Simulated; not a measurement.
```yaml
atoms:
  - { symbol: C, position_ang: [-1.7166, 1.0988, -0.7875] }
  - { symbol: C, position_ang: [-0.6220, 0.0505, -0.5924] }
  - { symbol: C, position_ang: [2.8466, 0.9215, -2.1656] }
  - { symbol: Zn, position_ang: [1.1156, 0.4900, -1.3822] }
  - { symbol: H, position_ang: [-1.4436, 2.0717, -0.3465] }
  - { symbol: H, position_ang: [-2.6727, 0.7995, -0.3228] }
  - { symbol: H, position_ang: [-1.9293, 1.2843, -1.8533] }
  - { symbol: H, position_ang: [-0.9502, -0.9192, -1.0092] }
  - { symbol: H, position_ang: [-0.4682, -0.1378, 0.4858] }
  - { symbol: H, position_ang: [3.6758, 0.5998, -1.5141] }
  - { symbol: H, position_ang: [2.9830, 0.4269, -3.1414] }
  - { symbol: H, position_ang: [2.9568, 2.0064, -2.3277] }
```

Geometry: PBE0-D3(BJ)/def2-SVP.

Level of theory: isolated molecule in a Gaussian basis; Kohn-Sham density functional theory, functional PBE0.

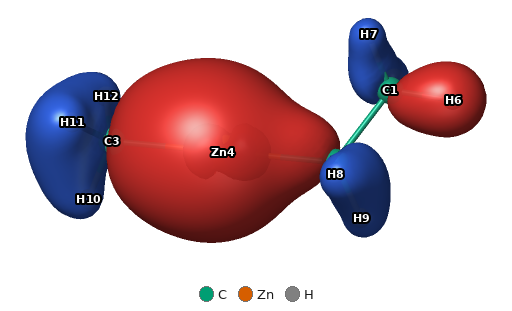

C3H8Zn (SMILES C[CH2][Zn][CH3]). The HOMO−1 at ±0.1 Å⁻³ᐟ² (red and blue are the two phases), seen at an oblique angle.

Question: Describe this orbital and give its energy.

Answer: Its weight (Hirshfeld) is mainly on Zn4 (about 45 %), C3 (about 30 %) and C2 (about 10 %). Its energy is −8.50 eV.

Time and hardware: the run behind this (12 atoms in its input) needed 4.8 s of wall time on 2 threads of Intel Xeon 6975P-C (Granite Rapids). Command: `dft run input.yaml --threads 2 --pin off --max-ram 4350MiB --events-out events.jsonl --progress --plain --runs-dir runs`. The host was shared, so the time is rough. The program was a development build.
